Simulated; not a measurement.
# Glassy 82SiO₂-11Al₂O₃-4ZnO-4MgO (mol %): density of states

Glassy 82SiO₂-11Al₂O₃-4ZnO-4MgO (mol %). The cell has 88 atoms. It was melted and quenched with a classical force field, then relaxed with the functional used here. Computed with PBEsol (a plane-wave cutoff of 420 eV and the Γ point alone). The curves show what each element contributes.

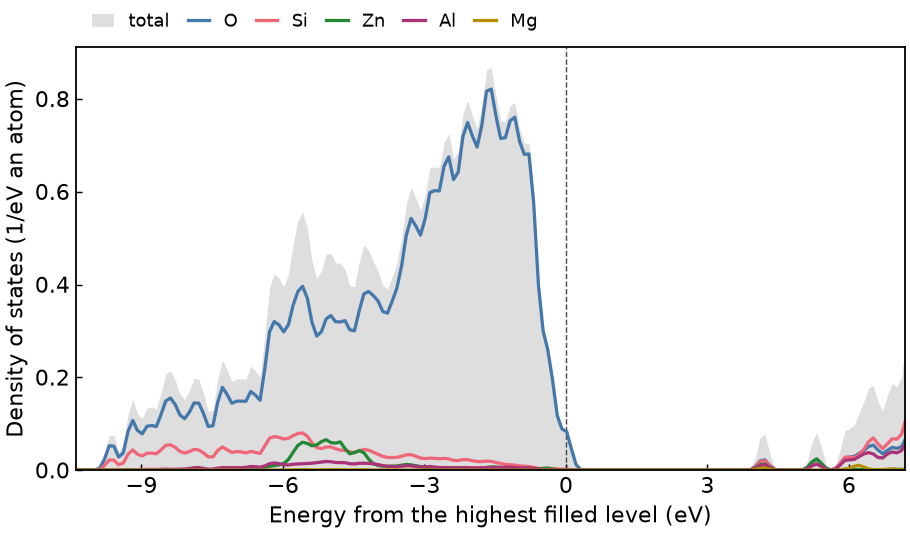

Filled and empty levels are 4.2 eV apart. Only the Γ point was run; other k-points may narrow this a little. The uppermost 1.5 eV of filled states are almost all O p. The coloured curves come from projections on atomic orbitals, which miss part of the empty states. The lone peak at 4.2 eV is a single level: the Γ point catches only the bottom of that band, and more k-points would fill the empty stretch above it. Gaps from PBEsol are as a rule too small. This cell is one sample of the disorder; single levels at the edges of the gap, and with them its width, differ from sample to sample.

Cost of the run (SCF and DOS, PBEsol, MgAl6ZnSi23O57, 88 atoms, k-mesh 1×1×1, cutoff 420 eV): 19 s of wall time on 4 threads of Arm Neoverse V1, shared host.
